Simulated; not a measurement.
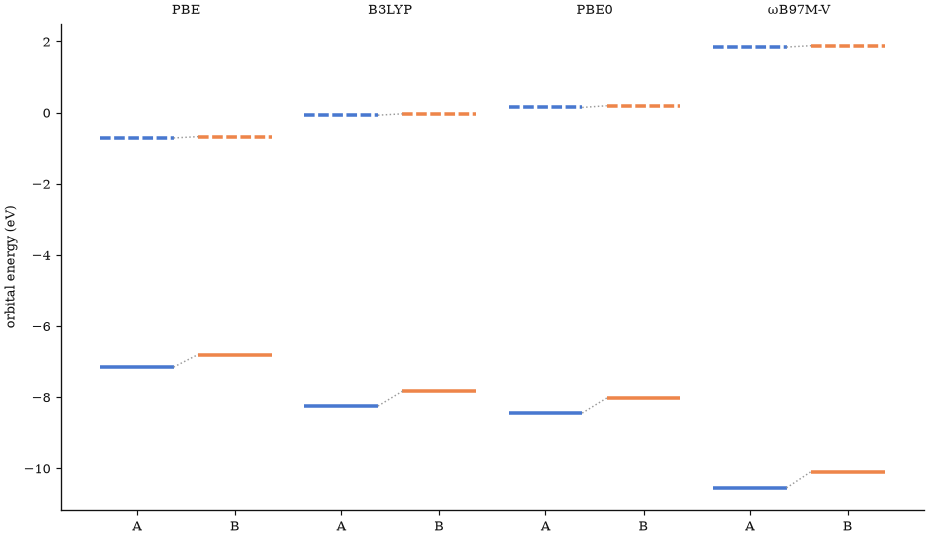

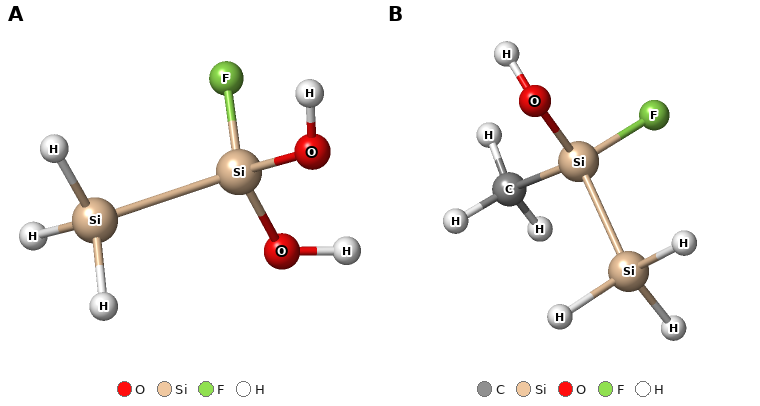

One change: A, Si₂H₅O₂F (SMILES O[Si](O)(F)[SiH3]), becomes B, CH₇FOSi₂ (SMILES C[Si@](O)(F)[SiH3]). OH on Si is replaced by CH₃. HOMO (solid) and LUMO (dashed) computed in def2-TZVPP at PBE0-D4/def2-TZVP geometries, both minima by their frequencies, gas phase. Empty levels above zero depend strongly on the basis.

**What does the change do to HOMO and LUMO?**

PBE: the HOMO rises by 0.35 eV, the LUMO rises by 0.04 eV, and the separation goes from 6.44 to 6.13 eV. B3LYP: the HOMO rises by 0.42 eV, the LUMO rises by 0.04 eV, and the separation goes from 8.18 to 7.80 eV. PBE0: the HOMO rises by 0.42 eV, the LUMO rises by 0.05 eV, and the separation goes from 8.59 to 8.22 eV. ωB97M-V: the HOMO rises by 0.46 eV, the LUMO rises by 0.04 eV, and the separation goes from 12.39 to 11.98 eV.

**Do the functionals agree on the effect?**

They agree on the direction for both levels; the HOMO shift lies between 0.35 and 0.46 eV and the LUMO shift between 0.04 and 0.05 eV, while the separations themselves differ by up to 6.0 eV between functionals.
